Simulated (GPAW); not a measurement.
## Property calculation of SnH2BrF

The run: property calculation of SnH2BrF. Method and program: PBE/real-space grid, RKS, scalar-relativistic datasets (GPAW 26.7.0).

The geometry comes from this level: GFN2-xTB.

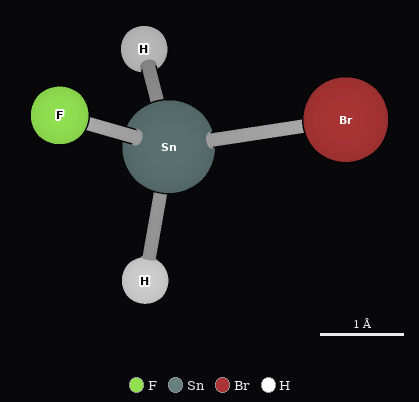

*The input geometry (ball-and-stick view, seen at a tilt). Sticks mark near contacts.*

Bond lengths as drawn: Br–Sn 2.45 Å, F–Sn 1.94 Å and H–Sn 1.70 Å.

## The input (sp.py)
```python
import numpy as np
from ase import Atoms
from ase.units import Bohr, Debye
from gpaw import GPAW

positions_bohr = np.array(
              [[  2.387083,  -2.374120,   0.879138],
               [ -0.208947,   0.148098,   0.275711],
               [ -0.111664,   0.797370,  -4.313735],
               [ -2.903867,  -1.281197,   1.260353],
               [  0.837394,   2.709848,   1.898551]])
molecule = Atoms(['F', 'Sn', 'Br', 'H', 'H'], positions=positions_bohr * Bohr)
molecule.center(vacuum=4.5)

dft = GPAW(mode='fd', h=0.18, xc='PBE', maxiter=150, txt='-')
molecule.calc = dft

energy = molecule.get_potential_energy()
print(f'Energy: {energy:.5f} eV')
forces = molecule.get_forces()
print('Forces (eV/Ang)')
for symbol, f in zip(molecule.symbols, forces):
    print(f'{symbol:2} {f[0]:9.4f} {f[1]:9.4f} {f[2]:9.4f}')
dipole = molecule.get_dipole_moment() / Debye
print(f'Dipole = {np.linalg.norm(dipole):.3f} D')
homo, lumo = dft.get_homo_lumo()
print(f'HOMO: {homo:.3f} eV')
print(f'LUMO                    {lumo:.3f} eV')
print(f'Gap                     {lumo - homo:.3f} eV')
```

Machine: 1 thread of AMD EPYC (Zen 3), 192 GiB of memory available, shared host.

Command:
```bash
python sp.py > sp.log
```

## Output
```
__  _  _
 | _ |_)|_||  |
 |__||  | ||/\| - 26.7.0

units:  Angstrom and eV
cores:  1
OpenMP: False

Versions:
  Python: 3.12.14
  ASE:    3.29.0
  Numpy:  2.5.5
  Scipy:  1.18.1
  Libxc:  7.0.0

        _gpaw.cpython-312-x86_64-linux-gnu.so

Input parameters:
  mode=FD(),
  h=0.18,
  maxiter=150,
  xc=XC(name='PBE')

Diagonalizing LCAO Hamiltonian
Converting LCAO to fd mode
        .----------------------------.
       /|                            |
      / |                            |
     /  |                            |
    /   |                            |
   /    |                            |
  /     |                            |
 *      |                            |
 |      |            H               |
 |      |                            |
 |      |      H   Sn F              |
 |      |                            |
 |      |                            |
 |      |          Br                |
 |      |                            |
 |      .----------------------------.
 |     /                            /
 |    /                            /
 |   /                            /
 |  /                            /
 | /                            /
 |/                            /
 *----------------------------*

Atoms  # Å, Bohr magnetons
|   | symbol |        x |        y |        z |    initial magnetic moments |
|---|--------|----------|----------|----------|-----------------------------|
| 0 |      F | 7.299850 | 4.500000 | 7.247950 | ( 0.0000,  0.0000,  0.0000) |
| 1 |     Sn | 5.926090 | 5.834700 | 6.928630 | ( 0.0000,  0.0000,  0.0000) |
| 2 |     Br | 5.977570 | 6.178280 | 4.500000 | ( 0.0000,  0.0000,  0.0000) |
| 3 |      H | 4.500000 | 5.078350 | 7.449680 | ( 0.0000,  0.0000,  0.0000) |
| 4 |      H | 6.479790 | 7.190320 | 7.787400 | ( 0.0000,  0.0000,  0.0000) |

Unit cell  # Å
| periodic |         x |         y |         z |   lengths |    angles |
|----------|-----------|-----------|-----------|-----------|-----------|
|       no | 11.799850 |  0.000000 |  0.000000 | 11.799850 | 90.000000 |
|       no |  0.000000 | 11.690320 |  0.000000 | 11.690320 | 90.000000 |
|       no |  0.000000 |  0.000000 | 12.287400 | 12.287400 | 90.000000 |

Number of symmetries: 1
Symmetry operations  # r_c * U_cc + t_c -> r_c
|   | kind |            matrix            |
|---|------|------------------------------|
| 0 |  E   |  1, 0, 0,  0, 1, 0,  0, 0, 1 |

BZ-sampling:
  Number of BZ points: 1
  Number of IBZ points: 1

  Monkhorst-Pack size: [1, 1, 1]
  Monkhorst-Pack shift: [0, 0, 0]

K-points  # in reciprocal-cell coordinates
|   |                                coordinates |     weight |
|---|--------------------------------------------|------------|
| 0 | (  0.00000000,   0.00000000,   0.00000000) | 1.00000000 |

Uniform wave function grid shape: (np.int64(63), np.int64(63), np.int64(67))
Spin-components: 1 (collinear spins)
Bands:           19
Projectors:      22
Spin-degeneracy: 2
Datatype:        float64

  Storage: CPU
  Wave functions: 40_420_296 bytes (40_420_296 per core)

Parallelization:
  kpt:    1
  domain: 1
  band:   1

Density:
  Valence electrons: 30.0
  Components: 1
  Grid points: [64 64 68]
  Charge: 0.0  # |e|

Potential:
  Grid points: [64 64 68]

species:
  F:
    name:    Fluorine
    Z:       9.0
    valence: 7
    core:    2
    charge:  0.0  # [|e|]
    file:    F.PBE.gz
    compensation charges:
      type: gauss
      rc: 0.20  # [Å]
      lmax: 2
    cutoffs:
      filter: 1.14  # [Å]
      core: 0.74  # [Å]
    projectors
    | kind |    occ | energy [eV] | rcut [Å] |
    |------|--------|-------------|----------|
    |   2s |  2.000 |     -29.898 |    0.635 |
    |   2p |  5.000 |     -11.110 |    0.635 |
    |    s |        |      -2.687 |    0.635 |
    |    p |        |      16.102 |    0.635 |
    |    d |        |       0.000 |    0.635 |

    Using partial waves for F as LCAO basis

  Sn:
    name:    Tin
    Z:       50.0
    valence: 14
    core:    36
    charge:  0.0  # [|e|]
    file:    Sn.PBE.gz
    compensation charges:
      type: gauss
      rc: 0.38  # [Å]
      lmax: 2
    cutoffs:
      filter: 2.23  # [Å]
      core: 2.35  # [Å]
    projectors
    | kind |    occ | energy [eV] | rcut [Å] |
    |------|--------|-------------|----------|
    |   5s |  2.000 |     -10.538 |    1.201 |
    |   5p |  2.000 |      -3.696 |    1.270 |
    |   4d | 10.000 |     -25.845 |    1.185 |
    |    s |        |      16.674 |    1.201 |
    |    p |        |      23.515 |    1.270 |
    |    d |        |       1.367 |    1.185 |

    Using partial waves for Sn as LCAO basis

  Br:
    name:    Bromine
    Z:       35.0
    valence: 7
    core:    28
    charge:  0.0  # [|e|]
    file:    Br.PBE.gz
    compensation charges:
      type: gauss
      rc: 0.35  # [Å]
      lmax: 2
    cutoffs:
      filter: 1.98  # [Å]
      core: 2.38  # [Å]
    projectors
    | kind |    occ | energy [eV] | rcut [Å] |
    |------|--------|-------------|----------|
    |   4s |  2.000 |     -20.121 |    1.111 |
    |   4p |  5.000 |      -7.861 |    1.111 |
    |    s |        |       7.091 |    1.111 |
    |    p |        |      19.351 |    1.111 |
    |    d |        |       0.000 |    1.111 |

    Using partial waves for Br as LCAO basis

  H:
    name:    Hydrogen
    Z:       1.0
    valence: 1
    core:    0
    charge:  0.0  # [|e|]
    file:    H.PBE.gz
    compensation charges:
      type: gauss
      rc: 0.15  # [Å]
      lmax: 2
    cutoffs:
      filter: 0.85  # [Å]
      core: 0.53  # [Å]
    projectors
    | kind |    occ | energy [eV] | rcut [Å] |
    |------|--------|-------------|----------|
    |   1s |  1.000 |      -6.494 |    0.476 |
    |    s |        |      20.717 |    0.476 |
    |    p |        |       0.000 |    0.476 |

    Using partial waves for H as LCAO basis

Reference energy: -241652.002146  # eV

eigensolver:
  PPCG
  Converge bands: occupied
  niter=2

density mixing:
  MSR1-Mixer
  Pratt-step length: 0.05
  Maximum mixing coefficient: 0.75
  Old densities: 10
  SVD Regularization: 0.005
  Good broyden scale: 1.0
  Trust region scale: 1.0
  Backstep threshold: 4.0
  History deletion threshold: 6.0
  Fourier metric: weight=20.0, sigma=0.015

occupation numbers:
  # Zero width

FastPoissonSolver using
    Stencil: 6*3+1=19 point O(h^6) finite-difference Laplacian
    FFT axes: []
    FST axes: [np.int64(0), np.int64(1), np.int64(2)]

xc functional:
  name: PBE with 2 nearest neighbor stencil
interpolation: tri-quintic # 5. degree polynomial

Initialization done in: 4.586 s

convergence criteria:
- Maximum [total energy] change in last 3 cyles: 0.0005 eV / valence electron
- Maximum integral of absolute [dens]ity change: 0.0001 electrons / valence electron
- Maximum integral of absolute [eigenst]ate change: 4e-08 eV^2 / valence electron
maximum number of iterations: 150

SCF iterations
|iter     |     time |      energy | eigst |  dens |
|---------|----------|-------------|-------|-------|
|iter:   1| 00:00:06 |  -19.060732 | +0.61 |       |
|iter:   2| 00:00:09 |  -18.753101 | -0.56 | -1.00 |
|iter:   3| 00:00:12 |  -17.541999 | -0.04 | -1.04 |
|iter:   4| 00:00:14 |  -17.510937 | -0.81 | -1.47 |
|iter:   5| 00:00:17 |  -17.504309 | -1.65 | -1.87 |
|iter:   6| 00:00:19 |  -17.505178c| -2.54 | -2.35 |
|iter:   7| 00:00:22 |  -17.505340c| -3.44 | -2.86 |
|iter:   8| 00:00:24 |  -17.505364c| -4.23 | -3.39 |
|iter:   9| 00:00:27 |  -17.505367c| -4.84 | -3.93 |
|iter:  10| 00:00:29 |  -17.505367c| -5.53 | -4.61c|
|iter:  11| 00:00:32 |  -17.505367c| -6.00 | -5.00c|
|iter:  12| 00:00:35 |  -17.505367c| -6.66 | -5.44c|
|iter:  13| 00:00:37 |  -17.505367c| -7.02 | -5.78c|
|iter:  14| 00:00:40 |  -17.505367c| -7.71c| -6.02c|

Converged in 14 steps
SCF loop duration: 35.365 s (2.526 s/step)
Energy contributions relative to reference atoms: (reference = -241652.002146)

Energy contributions:
  Kinetic:          26.600431
  Coulomb:         -27.614122
  Zero:              0.119860
  External:          0.000000
  Xc:              -16.611537
  Entropy:           0.000000
  Spinorbit:         0.000000
  ----------------------------
  Free energy:     -17.505367
  Extrapolated:    -17.505367

dipole moment: (-0.414608, 0.347972, 0.234835)  # |e|*Ang

Fermi level: -4.954
Eigenvalues  # (at kpt = [0.000, 0.000, 0.000])
| band index |      eig [eV] | occ [0-2] |
|------------|---------------|-----------|
|          0 |       -28.675 |     2.000 |
|        ... |               |           |
|          7 |       -13.417 |     2.000 |
|          8 |        -9.813 |     2.000 |
|          9 |        -9.679 |     2.000 |
|         10 |        -9.516 |     2.000 |
|         11 |        -8.496 |     2.000 |
|         12 |        -8.434 |     2.000 |
|         13 |        -7.558 |     2.000 |
|         14 |        -7.406 |     2.000 |
|         15 |        -2.503 |     0.000 |
|         16 |        -1.750 |     0.000 |
|         17 |        -0.937 |     0.000 |
|         18 |         0.306 |     0.000 |

Gap: 4.903 eV
Transition (v -> c):
  (s=0, k=0, n=14, [0.00, 0.00, 0.00]) -> (s=0, k=0, n=15, [0.00, 0.00, 0.00])
No difference between direct/indirect transitions
vacuum-level: 0.000  # V
Energy: -17.50537 eV

Forces  # eV/Ang
|        x |        y |        z |
|----------|----------|----------|
| -0.05990 | -0.12273 | -0.00967 |  # F    0
|  0.19886 | -0.20935 |  0.34061 |  # Sn   1
| -0.03266 |  0.07654 | -0.28986 |  # Br   2
| -0.23997 | -0.07408 | -0.03312 |  # H    3
|  0.05158 |  0.22156 |  0.01515 |  # H    4

Force computation time: 0.209  # s
Forces (eV/Ang)
F    -0.0599   -0.1227   -0.0097
Sn    0.1989   -0.2093    0.3406
Br   -0.0327    0.0765   -0.2899
H    -0.2400   -0.0741   -0.0331
H     0.0516    0.2216    0.0151
Dipole = 2.834 D
HOMO: -7.406 eV
LUMO                    -2.503 eV
Gap                     4.903 eV
```

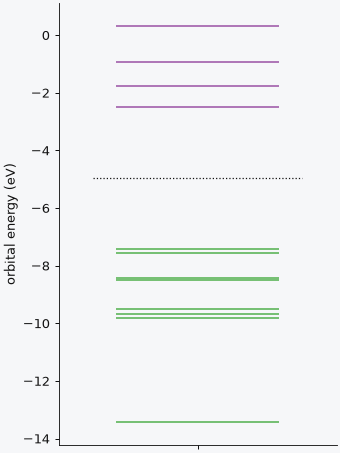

*Orbital energies near the frontier; the dotted line parts filled from empty levels, and levels within 0.02 eV of each other stand side by side.*

Highest filled −7.41 eV, lowest empty −2.50 eV, 4.91 eV apart.

## Summary

- outcome: converged
- energy relative to the program's reference atoms: −17.5054 eV
- largest force: 0.447 eV/Å
- HOMO: −7.41 eV
- LUMO: −2.50 eV
- dipole moment: 2.83 D
- wall time: 41 s
- peak memory: 0.74 GiB
